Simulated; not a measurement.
**Geometry relaxation of NHO3 (charge +1)**

The run: geometry relaxation of NHO3 (peroxynitrous acid), charge +1, multiplicity 2. Method and program: HF/STO-3G, UHF.

The geometry was optimised with HF/STO-3G. Figures and captions count atoms from 1; the log counts them from 0 in places.

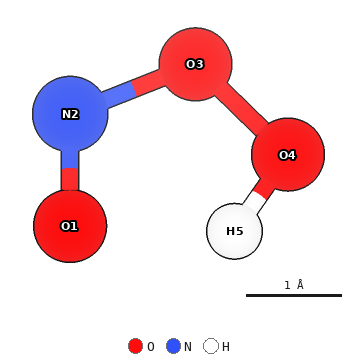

*The input geometry (ball-and-stick view, seen at a tilt; atoms are numbered from 1 in the order of the input).*

Bond lengths as drawn: H–O 1.01 Å, N–O 1.23 to 1.42 Å and O–O 1.40 Å.

### Input file
```yaml
crystal:
  periodic: [false, false, false]
  atoms:
    - {symbol: O, position_ang: [0.177346, -0.825890, 0.982700]}
    - {symbol: N, position_ang: [-0.894099, -0.646293, 0.413155]}
    - {symbol: O, position_ang: [-0.786401, 0.317799, -0.625553]}
    - {symbol: O, position_ang: [0.508639, 0.827446, -0.748148]}
    - {symbol: H, position_ang: [0.994524, 0.326938, -0.022134]}
basis:
  gaussian: {orbitals: STO-3G}
total_charge: 1
magnetization: {spin_polarized: true, initial_magnetization: 1}
hamiltonian: {xc: hf}
relax: {}
```

Hardware: 1 thread of Arm Neoverse V1, 24 GiB of memory available, shared host.

Launched with:
```bash
dft run molecule.yaml --threads 1 --pin off --max-ram 3480MiB --events-out events.jsonl --progress --plain --runs-dir runs
```

### Output
```
The last accepted step is kept in runs//last_step.txt (removed where the run ends without a failure and the disk answers)
Functional definition: HF
  name "HF"
  exchange = exact_x
  correlation = 0
322 factors; integrals over basis functions are off by at most 6.1e-6 eV
mean field evaluation 1: about -7491.1277 eV, gradient 1.9e1 eV
mean field evaluation 2: about -7491.3225 eV, gradient 1.9e1 eV
mean field evaluation 4: about -7493.8111 eV, gradient 2.5e0 eV
mean field evaluation 8: about -7493.8924 eV, gradient 1.2e0 eV
mean field evaluation 16: about -7493.9642 eV, gradient 2.5e0 eV
mean field evaluation 32: about -7494.1496 eV, gradient 1.9e0 eV
mean field evaluation 64: about -7493.3714 eV, gradient 7.8e-1 eV
mean field evaluation 96: about -7493.2987 eV, gradient 1.6e0 eV
mean field evaluation 128: about -7493.8597 eV, gradient 6.8e-1 eV
mean field evaluation 160: about -7493.6654 eV, gradient 1.3e0 eV
mean field evaluation 192: about -7493.0106 eV, gradient 9.8e-1 eV
mean field -7494.72996823 eV, -275.4262462219 hartree, gradient 1.6e-5 eV, S^2 1.229497; 8 other end points of the search recorded, 0 dependent functions left out
the calculation of the forces begins
reference -7494.72996823 eV, -275.4262462219 hartree; 16, 15 occupied and 5, 6 virtual orbitals, 322 factors
relax step   1: F+E_penalty+E_count = -7494.72996823 eV  Δ(F+E_penalty+E_count) = +0.000e0 eV  max|allowed force component| = 8.010e0 eV/Å  Δτ_max = 0.0000 Å  (491 SCF iters, accepted)
these checks for a lower state are left out or cut short: starts, cluster_reference, orbital_swaps, neighbouring_geometries, increment
322 factors; integrals over basis functions are off by at most 4.6e-6 eV
mean field evaluation 224: about -7495.4339 eV, gradient 1.1e-5 eV
mean field -7495.43390928 eV, -275.4521155783 hartree, gradient 1.1e-5 eV, S^2 1.394666; 1 other end points of the search recorded, 0 dependent functions left out
[... from here on the field's lines of each further geometry are left out, up to the last ...]
relax step   2: F+E_penalty+E_count = -7495.43390928 eV  Δ(F+E_penalty+E_count) = -7.039e-1 eV  max|allowed force component| = 1.984e0 eV/Å  Δτ_max = 0.0936 Å  (103 SCF iters, accepted)
relax step   3: F+E_penalty+E_count = -7495.55999453 eV  Δ(F+E_penalty+E_count) = -1.261e-1 eV  max|allowed force component| = 6.708e-1 eV/Å  Δτ_max = 0.0433 Å  (86 SCF iters, accepted)
relax step   4: F+E_penalty+E_count = -7495.63067344 eV  Δ(F+E_penalty+E_count) = -7.068e-2 eV  max|allowed force component| = 5.880e-1 eV/Å  Δτ_max = 0.1108 Å  (55 SCF iters, accepted)
relax step   5: F+E_penalty+E_count = -7495.65122073 eV  Δ(F+E_penalty+E_count) = -2.055e-2 eV  max|allowed force component| = 4.480e-1 eV/Å  Δτ_max = 0.0770 Å  (50 SCF iters, accepted)
relax step   6: F+E_penalty+E_count = -7495.66397982 eV  Δ(F+E_penalty+E_count) = -1.276e-2 eV  max|allowed force component| = 4.287e-1 eV/Å  Δτ_max = 0.0446 Å  (53 SCF iters, accepted)
relax step   7: F+E_penalty+E_count = -7495.67485476 eV  Δ(F+E_penalty+E_count) = -1.087e-2 eV  max|allowed force component| = 4.070e-1 eV/Å  Δτ_max = 0.0315 Å  (43 SCF iters, accepted)
relax step   8: F+E_penalty+E_count = -7495.77046360 eV  Δ(F+E_penalty+E_count) = -9.561e-2 eV  max|allowed force component| = 1.384e0 eV/Å  Δτ_max = 0.1952 Å  (49 SCF iters, accepted)
relax step   9: F+E_penalty+E_count = -7495.93910435 eV  Δ(F+E_penalty+E_count) = -1.686e-1 eV  max|allowed force component| = 2.714e0 eV/Å  Δτ_max = 0.1708 Å  (54 SCF iters, accepted)
relax step  10: F+E_penalty+E_count = -7496.50684716 eV  Δ(F+E_penalty+E_count) = -5.677e-1 eV  max|allowed force component| = 1.385e0 eV/Å  Δτ_max = 0.1933 Å  (68 SCF iters, accepted)
relax step  11: F+E_penalty+E_count = -7496.71701180 eV  Δ(F+E_penalty+E_count) = -2.102e-1 eV  max|allowed force component| = 4.637e-1 eV/Å  Δτ_max = 0.1939 Å  (53 SCF iters, accepted)
relax step  12: F+E_penalty+E_count = -7496.74935372 eV  Δ(F+E_penalty+E_count) = -3.234e-2 eV  max|allowed force component| = 1.318e0 eV/Å  Δτ_max = 0.1950 Å  (52 SCF iters, accepted)
relax step  13: F+E_penalty+E_count = -7496.81225277 eV  Δ(F+E_penalty+E_count) = -6.290e-2 eV  max|allowed force component| = 4.194e-1 eV/Å  Δτ_max = 0.2000 Å  (55 SCF iters, accepted)
relax step  14: F+E_penalty+E_count = -7496.81932640 eV  Δ(F+E_penalty+E_count) = -7.074e-3 eV  max|allowed force component| = 4.039e-1 eV/Å  Δτ_max = 0.0503 Å  (61 SCF iters, accepted)
relax step  15: F+E_penalty+E_count = -7496.83922948 eV  Δ(F+E_penalty+E_count) = -1.990e-2 eV  max|allowed force component| = 1.001e-1 eV/Å  Δτ_max = 0.0455 Å  (60 SCF iters, accepted)
relax step  16: F+E_penalty+E_count = -7496.83993756 eV  Δ(F+E_penalty+E_count) = -7.081e-4 eV  max|allowed force component| = 1.777e-2 eV/Å  Δτ_max = 0.0069 Å  (54 SCF iters, accepted)
relax step  17: F+E_penalty+E_count = -7496.83999464 eV  Δ(F+E_penalty+E_count) = -5.708e-5 eV  max|allowed force component| = 2.090e-2 eV/Å  Δτ_max = 0.0113 Å  (61 SCF iters, accepted)
relax step  18: F+E_penalty+E_count = -7496.84010490 eV  Δ(F+E_penalty+E_count) = -1.103e-4 eV  max|allowed force component| = 5.737e-3 eV/Å  Δτ_max = 0.0100 Å  (60 SCF iters, accepted)
relax step  19: F+E_penalty+E_count = -7496.75623538 eV  Δ(F+E_penalty+E_count) = +8.387e-2 eV  max|allowed force component| = 1.594e0 eV/Å  Δτ_max = 0.1977 Å  (72 SCF iters, rejected (line search))
relax step  20: F+E_penalty+E_count = -7496.84027398 eV  Δ(F+E_penalty+E_count) = -1.691e-4 eV  max|allowed force component| = 2.165e-2 eV/Å  Δτ_max = 0.0138 Å  (60 SCF iters, accepted)
relax step  21: F+E_penalty+E_count = -7496.84054570 eV  Δ(F+E_penalty+E_count) = -2.717e-4 eV  max|allowed force component| = 3.385e-2 eV/Å  Δτ_max = 0.0158 Å  (59 SCF iters, accepted)
relax step  22: F+E_penalty+E_count = -7496.84117943 eV  Δ(F+E_penalty+E_count) = -6.337e-4 eV  max|allowed force component| = 3.931e-2 eV/Å  Δτ_max = 0.0244 Å  (56 SCF iters, accepted)
relax step  23: F+E_penalty+E_count = -7496.84253982 eV  Δ(F+E_penalty+E_count) = -1.360e-3 eV  max|allowed force component| = 6.101e-2 eV/Å  Δτ_max = 0.0378 Å  (61 SCF iters, accepted)
relax step  24: F+E_penalty+E_count = -7496.84554098 eV  Δ(F+E_penalty+E_count) = -3.001e-3 eV  max|allowed force component| = 2.839e-1 eV/Å  Δτ_max = 0.0956 Å  (68 SCF iters, accepted)
relax step  25: F+E_penalty+E_count = -7496.86554257 eV  Δ(F+E_penalty+E_count) = -2.000e-2 eV  max|allowed force component| = 4.517e-2 eV/Å  Δτ_max = 0.1747 Å  (72 SCF iters, accepted)
relax step  26: F+E_penalty+E_count = -7496.88453423 eV  Δ(F+E_penalty+E_count) = -1.899e-2 eV  max|allowed force component| = 7.545e-2 eV/Å  Δτ_max = 0.2000 Å  (74 SCF iters, accepted)
relax step  27: F+E_penalty+E_count = -7496.76397467 eV  Δ(F+E_penalty+E_count) = +1.206e-1 eV  max|allowed force component| = 2.595e0 eV/Å  Δτ_max = 0.1924 Å  (65 SCF iters, rejected (line search))
relax step  28: F+E_penalty+E_count = -7496.89218775 eV  Δ(F+E_penalty+E_count) = -7.654e-3 eV  max|allowed force component| = 6.923e-2 eV/Å  Δτ_max = 0.0962 Å  (63 SCF iters, accepted)
relax step  29: F+E_penalty+E_count = -7496.89760606 eV  Δ(F+E_penalty+E_count) = -5.418e-3 eV  max|allowed force component| = 2.350e-1 eV/Å  Δτ_max = 0.1000 Å  (69 SCF iters, accepted)
relax step  30: F+E_penalty+E_count = -7496.89857738 eV  Δ(F+E_penalty+E_count) = -9.713e-4 eV  max|allowed force component| = 3.138e-1 eV/Å  Δτ_max = 0.1315 Å  (64 SCF iters, accepted)
relax step  31: F+E_penalty+E_count = -7496.90224089 eV  Δ(F+E_penalty+E_count) = -3.664e-3 eV  max|allowed force component| = 8.052e-2 eV/Å  Δτ_max = 0.0590 Å  (60 SCF iters, accepted)
relax step  32: F+E_penalty+E_count = -7496.90328885 eV  Δ(F+E_penalty+E_count) = -1.048e-3 eV  max|allowed force component| = 1.009e-2 eV/Å  Δτ_max = 0.0198 Å  (52 SCF iters, accepted)
the calculation of the forces begins
reference -7496.90331820 eV, -275.5061153602 hartree; 16, 15 occupied and 5, 6 virtual orbitals, 318 factors
relax step  33: F+E_penalty+E_count = -7496.90331820 eV  Δ(F+E_penalty+E_count) = -2.935e-5 eV  max|allowed force component| = 8.027e-3 eV/Å  Δτ_max = 0.0076 Å  (53 SCF iters, accepted)
318 factors; integrals over basis functions are off by at most 8.6e-6 eV
mean field evaluation 480: about -7496.9033 eV, gradient 1.3e-3 eV
mean field evaluation 512: about -7495.4368 eV, gradient 5.9e-5 eV
mean field evaluation 544: about -7496.7944 eV, gradient 5.4e-1 eV
mean field evaluation 576: about -7496.4138 eV, gradient 1.5e0 eV
mean field evaluation 608: about -7496.8751 eV, gradient 8.1e-1 eV
mean field evaluation 640: about -7493.4714 eV, gradient 2.4e0 eV
mean field evaluation 672: about -7496.6353 eV, gradient 7.2e-1 eV
mean field evaluation 704: about -7493.9181 eV, gradient 1.3e0 eV
mean field evaluation 736: about -7494.9062 eV, gradient 7.1e-1 eV
mean field evaluation 768: about -7491.1818 eV, gradient 1.2e1 eV
mean field evaluation 800: about -7491.9071 eV, gradient 1.5e0 eV
mean field evaluation 832: about -7491.0507 eV, gradient 2.2e0 eV
mean field evaluation 864: about -7483.9888 eV, gradient 2.8e1 eV
mean field evaluation 896: about -7471.4574 eV, gradient 2.5e1 eV
```

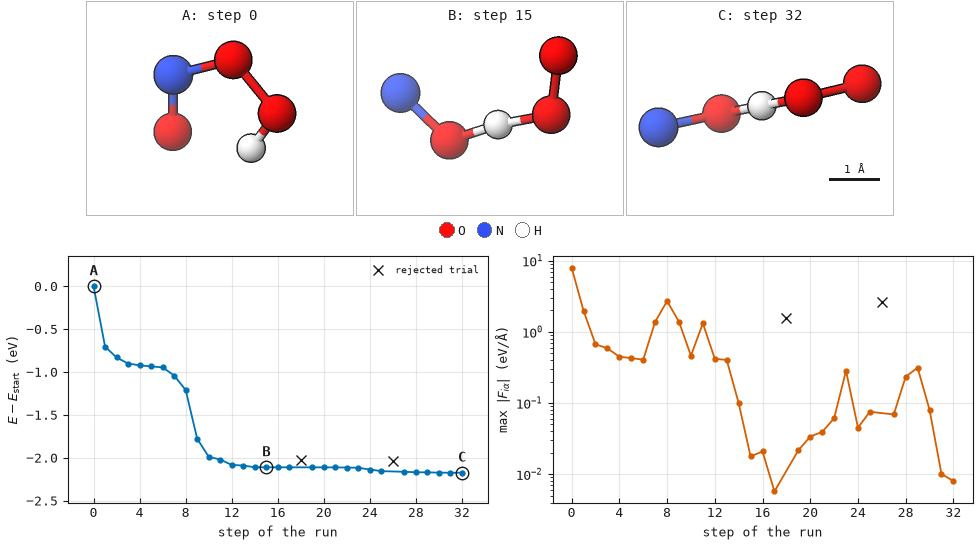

*Frames of the relaxation (ball-and-stick view, seen at a tilt) above the curves, on which the letters mark them (the first geometry is step 0 here and step 1 in the log).*

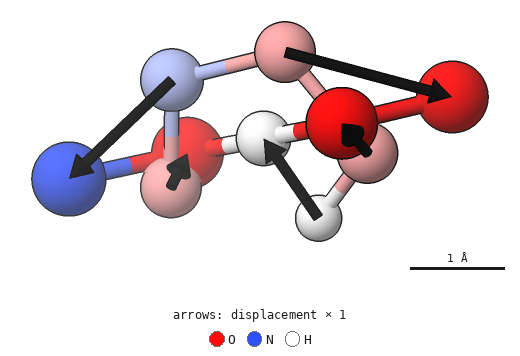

*Start (faint) and end (solid) with the displacements as black arrows, at true length (ball-and-stick view, seen at a tilt). The two geometries are laid on each other by the best rigid fit.*

The energy falls by 2.173 eV in 32 geometry steps. The largest force component goes from 8 to 0.008 eV/Å. The line search rejected the trial steps at points 18, 26 (counted from 0) and went back. The largest move after the best rigid fit is that of O3, 1.86 Å. By element the largest moves are O 1.86 Å, N 1.54 Å, H 1.04 Å. Among the contacts that change: N2–O3 1.421 → 4.288 Å, O1–H5 1.734 → 1.184 Å, O4–H5 1.007 → 1.235 Å, O1–N2 1.227 → 1.379 Å. New bonds form: O1–H5 (1.73 → 1.18 Å). Bonds break: N2–O3 (1.42 → 4.29 Å). Among the angles that change: O3–O4–H5 101.7° → 113.9°. (Atoms are counted from 1 in the order of the input.)

```
mean field -7496.90331820 eV, -275.5061153602 hartree, gradient 1.6e-5 eV, S^2 2.551317; 9 other end points of the search recorded, 0 dependent functions left out
the calculation of the forces begins
reference -7496.90331820 eV, -275.5061153602 hartree; 16, 15 occupied and 5, 6 virtual orbitals, 318 factors
Total energy: -7496.90331820 eV, -275.5061153602 hartree
Atom 0 at     0.071700    -1.098827     0.464228 Å, force     0.002129    -0.006296    -0.003916 eV/Å
Atom 1 at    -0.302861    -1.180267     1.789271 Å, force    -0.000363     0.001765     0.002113 eV/Å
Atom 2 at     0.276277     1.177523    -1.745761 Å, force     0.000464     0.000435     0.000302 eV/Å
Atom 3 at    -0.056264     1.117944    -0.495258 Å, force     0.000682    -0.003930    -0.000717 eV/Å
Atom 4 at     0.011158    -0.016373    -0.012460 Å, force    -0.002913     0.008026     0.002218 eV/Å
Dipole moment:     0.000217    -0.099361     0.063518 e Å
```

### Trajectory as extended XYZ (Å, eV, eV/Å), 19 of the 33 frames kept, from step=1 to step=33
```
5
Properties=species:S:1:pos:R:3:forces:R:3 step=1 energy=-7494.72997
O     0.1773   -0.8259    0.9827    5.8923  -0.5826   2.6802
N    -0.8941   -0.6463    0.4132   -8.0096  -3.3165   0.9414
O    -0.7864    0.3178   -0.6256    2.8448   3.4484  -2.8680
O     0.5086    0.8274   -0.7481   -1.5322   0.8005  -1.4211
H     0.9945    0.3269   -0.0221    0.8045  -0.3498   0.6675
5
Properties=species:S:1:pos:R:3:forces:R:3 step=3 energy=-7495.55999
O     0.1776   -0.8779    1.0409   -0.0824  -0.0740   0.0541
N    -0.9986   -0.7207    0.4602   -0.0206  -0.5117   0.5640
O    -0.7498    0.3536   -0.6529    0.3918   0.6708  -0.6136
O     0.5128    0.8627   -0.7860   -0.2398  -0.1746   0.1123
H     1.0580    0.3823   -0.0621   -0.0491   0.0895  -0.1167
5
Properties=species:S:1:pos:R:3:forces:R:3 step=5 energy=-7495.65122
O     0.1768   -0.9172    1.0848    0.2538  -0.0857   0.1826
N    -0.9965   -0.8209    0.5723    0.0235   0.2278  -0.2453
O    -0.7359    0.4682   -0.7756   -0.0176   0.1187  -0.1393
O     0.5470    0.8964   -0.8120   -0.4480  -0.0017  -0.1519
H     1.0086    0.3735   -0.0694    0.1882  -0.2590   0.3539
5
Properties=species:S:1:pos:R:3:forces:R:3 step=6 energy=-7495.66398
O     0.2013   -0.9061    1.0788    0.2742   0.0323   0.0607
N    -0.9779   -0.8113    0.5704   -0.2261   0.0209  -0.1041
O    -0.7543    0.4909   -0.8093    0.4287  -0.0310   0.1861
O     0.5376    0.8799   -0.7959   -0.1684   0.2128  -0.2973
H     0.9933    0.3467   -0.0440   -0.3083  -0.2350   0.1547
5
Properties=species:S:1:pos:R:3:forces:R:3 step=8 energy=-7495.77046
O     0.3094   -0.8180    1.0198    0.3368   0.1056  -0.0029
N    -0.9371   -0.8199    0.5921   -0.4569  -0.5152   0.4179
O    -0.7591    0.5694   -0.8971    1.3835   0.6623  -0.2622
O     0.5555    0.8528   -0.7602   -1.2148  -0.1372  -0.2667
H     0.8313    0.2157    0.0454   -0.0486  -0.1155   0.1139
5
Properties=species:S:1:pos:R:3:forces:R:3 step=10 energy=-7496.50685
O     0.4353   -0.7400    0.9741   -1.3595  -0.3664  -0.0516
N    -0.9583   -1.0276    0.8184    1.1549  -0.0925   0.4970
O    -0.6946    0.8162   -1.1517    1.2258   0.3394   0.0460
O     0.5791    0.8580   -0.7573   -1.3134   0.8359  -1.3851
H     0.6384    0.0935    0.1165    0.2922  -0.7164   0.8938
5
Properties=species:S:1:pos:R:3:forces:R:3 step=12 energy=-7496.74935
O     0.4284   -0.7474    0.9799   -0.7746  -0.6301   0.4404
N    -0.8950   -1.2539    1.0944    0.6653   0.1339   0.0771
O    -0.5985    1.0815   -1.4159    1.3176  -0.1246   0.5971
O     0.5708    0.9000   -0.8068   -1.3149  -0.0439  -0.4068
H     0.4943    0.0198    0.1485    0.1066   0.6647  -0.7077
5
Properties=species:S:1:pos:R:3:forces:R:3 step=13 energy=-7496.81225
O     0.3600   -0.7649    0.9777    0.2137   0.4046  -0.3827
N    -0.8444   -1.3742    1.2460    0.0488   0.1129  -0.1095
O    -0.5205    1.1703   -1.4879    0.4194  -0.1389   0.3003
O     0.5694    0.9019   -0.8094   -0.3142  -0.0406  -0.0680
H     0.4355    0.0670    0.0737   -0.3678  -0.3380   0.2600
5
Properties=species:S:1:pos:R:3:forces:R:3 step=15 energy=-7496.83923
O     0.3835   -0.7559    0.9696    0.0114   0.0891  -0.0956
N    -0.8345   -1.3494    1.2252   -0.0181  -0.0150   0.0113
O    -0.5103    1.1673   -1.4845    0.0269   0.0094  -0.0014
O     0.5593    0.8953   -0.8008   -0.0630  -0.1001   0.0900
H     0.4020    0.0427    0.0905    0.0427   0.0167  -0.0043
5
Properties=species:S:1:pos:R:3:forces:R:3 step=17 energy=-7496.84000
O     0.3856   -0.7632    0.9578    0.0089  -0.0054   0.0061
N    -0.8337   -1.3449    1.2339   -0.0075  -0.0033   0.0039
O    -0.5042    1.1640   -1.4928   -0.0162   0.0033  -0.0125
O     0.5522    0.9009   -0.7880    0.0209   0.0117   0.0005
H     0.4000    0.0432    0.0891   -0.0061  -0.0063   0.0019
5
Properties=species:S:1:pos:R:3:forces:R:3 step=19 energy=-7496.75623 accepted=F
O     0.4249   -0.9067    0.8302   -1.0501   0.2743  -0.0947
N    -0.8498   -1.2745    1.3474    0.8950   0.2053  -0.3008
O    -0.4550    1.0941   -1.6050    1.4167   0.0107   1.3200
O     0.5007    1.0532   -0.6565   -1.5938  -0.4722  -1.0658
H     0.3793    0.0338    0.0839    0.3323  -0.0181   0.1412
5
Properties=species:S:1:pos:R:3:forces:R:3 step=21 energy=-7496.84055
O     0.3927   -0.7903    0.9328   -0.0306  -0.0054  -0.0103
N    -0.8366   -1.3301    1.2541    0.0271   0.0142  -0.0022
O    -0.4949    1.1493   -1.5125    0.0275  -0.0073   0.0135
O     0.5418    0.9294   -0.7627   -0.0339  -0.0016  -0.0018
H     0.3970    0.0417    0.0882    0.0098   0.0000   0.0008
5
Properties=species:S:1:pos:R:3:forces:R:3 step=22 energy=-7496.84118
O     0.3960   -0.8065    0.9165   -0.0393  -0.0099  -0.0087
N    -0.8369   -1.3205    1.2665    0.0345   0.0171  -0.0025
O    -0.4875    1.1404   -1.5243    0.0316  -0.0102   0.0171
O     0.5334    0.9454   -0.7463   -0.0354   0.0078  -0.0084
H     0.3951    0.0412    0.0876    0.0087  -0.0048   0.0024
5
Properties=species:S:1:pos:R:3:forces:R:3 step=24 energy=-7496.84554
O     0.4034   -0.8911    0.8228   -0.2155   0.0047   0.0072
N    -0.8255   -1.2722    1.3415    0.1861   0.0449  -0.0458
O    -0.4328    1.0998   -1.5910    0.2778  -0.0267   0.2600
O     0.4763    1.0250   -0.6559   -0.2839   0.0350  -0.2537
H     0.3786    0.0384    0.0826    0.0355  -0.0579   0.0323
5
Properties=species:S:1:pos:R:3:forces:R:3 step=26 energy=-7496.88453
O     0.2835   -1.0365    0.5857   -0.0755   0.0077   0.0257
N    -0.6209   -1.2183    1.6153    0.0624   0.0050  -0.0302
O    -0.1059    1.1115   -1.7496    0.0437   0.0090   0.0638
O     0.2205    1.1286   -0.4935   -0.0512  -0.0176  -0.0673
H     0.2228    0.0146    0.0422    0.0205  -0.0042   0.0080
5
Properties=species:S:1:pos:R:3:forces:R:3 step=28 energy=-7496.89219
O     0.2354   -1.0565    0.5449   -0.0424  -0.0049   0.0212
N    -0.5490   -1.2120    1.6711    0.0387   0.0044  -0.0189
O    -0.0124    1.1265   -1.7669    0.0302   0.0052   0.0684
O     0.1520    1.1335   -0.4799   -0.0319  -0.0075  -0.0692
H     0.1740    0.0086    0.0308    0.0054   0.0028  -0.0015
5
Properties=species:S:1:pos:R:3:forces:R:3 step=29 energy=-7496.89761
O     0.1807   -1.0743    0.5073   -0.0212  -0.0011   0.0059
N    -0.4673   -1.2020    1.7185    0.0147  -0.0088   0.0090
O     0.0868    1.1382   -1.7720    0.0133   0.0207   0.2109
O     0.0806    1.1353   -0.4713   -0.0133  -0.0177  -0.2350
H     0.1192    0.0029    0.0175    0.0065   0.0070   0.0092
5
Properties=species:S:1:pos:R:3:forces:R:3 step=31 energy=-7496.90224
O     0.0840   -1.0974    0.4614    0.0029  -0.0329   0.0055
N    -0.3207   -1.1737    1.7772   -0.0027  -0.0212   0.0287
O     0.2546    1.1633   -1.7424    0.0132   0.0548  -0.0805
O    -0.0424    1.1231   -0.4837    0.0048  -0.0466   0.0068
H     0.0244   -0.0152   -0.0125   -0.0182   0.0459   0.0396
5
Properties=species:S:1:pos:R:3:forces:R:3 step=33 energy=-7496.90332
O     0.0717   -1.0988    0.4642    0.0021  -0.0063  -0.0039
N    -0.3029   -1.1803    1.7893   -0.0004   0.0018   0.0021
O     0.2763    1.1775   -1.7458    0.0005   0.0004   0.0003
O    -0.0563    1.1179   -0.4953    0.0007  -0.0039  -0.0007
H     0.0112   -0.0164   -0.0125   -0.0029   0.0080   0.0022
```

### Summary

| quantity | value |
| --- | --- |
| outcome | converged |
| total energy | −275.506115 hartree |
| basis functions | 21 |
| largest force | 0.009 eV/Å |
| ⟨S²⟩ | 2.551 |
| SCF solution under orbital rotations | stable |
| wall time | 14 s |
| peak memory | 0.085 GiB |

### Notes

⟨S²⟩ is 2.55 against 0.75 for a pure state: the solution is spin-contaminated.
